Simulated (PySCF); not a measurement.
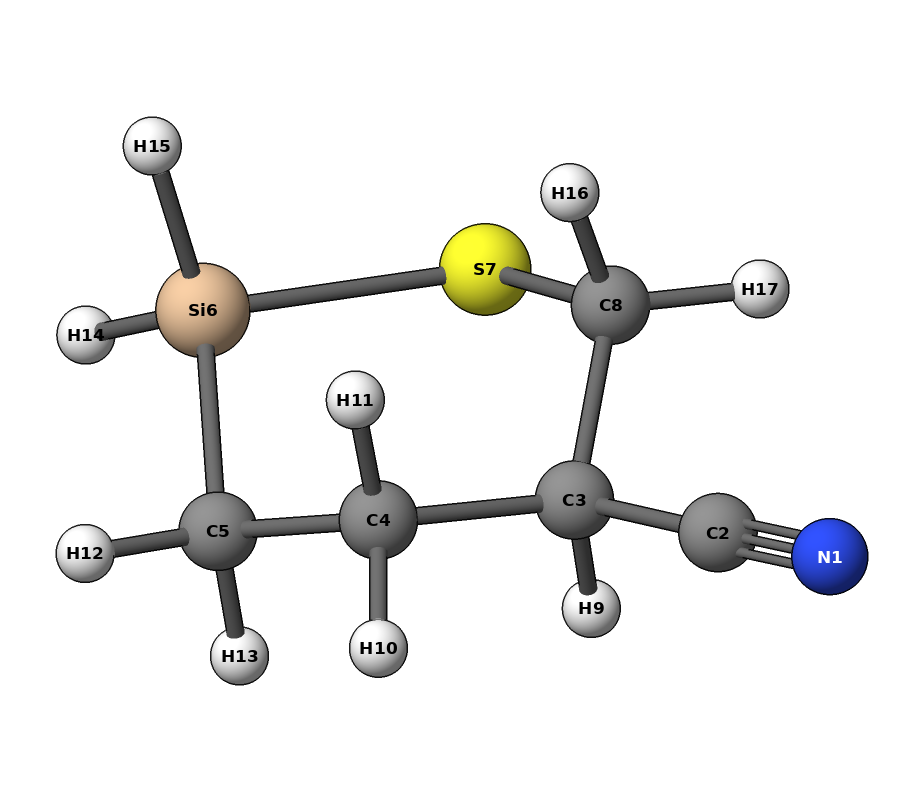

The questions are on isotropic NMR shieldings of the H atoms. Computed geometry: GFN2-xTB optimisation. No frequency run is at hand to confirm it as a minimum. Properties computed with GIAO PBE0/pcSseg-1 NMR shielding, non-relativistic, gas phase (PySCF 2.14.0).

> Which H atom is the most shielded (lowest chemical shift)?

H13 (30.78 ppm).

> Which H atom is the least shielded (highest chemical shift)?

H15 (26.73 ppm).

> How wide is the range of H shifts?

4.05 ppm.

List the isotropic NMR shieldings of the H atoms.

```csv
atom,σ (ppm)
H9,29.40
H10,29.21
H11,30.05
H12,30.72
H13,30.78
H14,27.13
H15,26.73
H16,29.08
H17,28.74
```

The geometry is semi-empirical. Around Si such bond lengths and angles can be off by a tenth of an ångström or more and by several degrees, and values that hang on the shape move with them.

Run time: the PBE0/pcSseg-1 NMR shielding run behind this (17 atoms in its input) took 2.1 min of wall time on one thread of Intel Xeon at 2.5 GHz, with a peak memory of 0.86 GiB. The host was shared with other jobs.
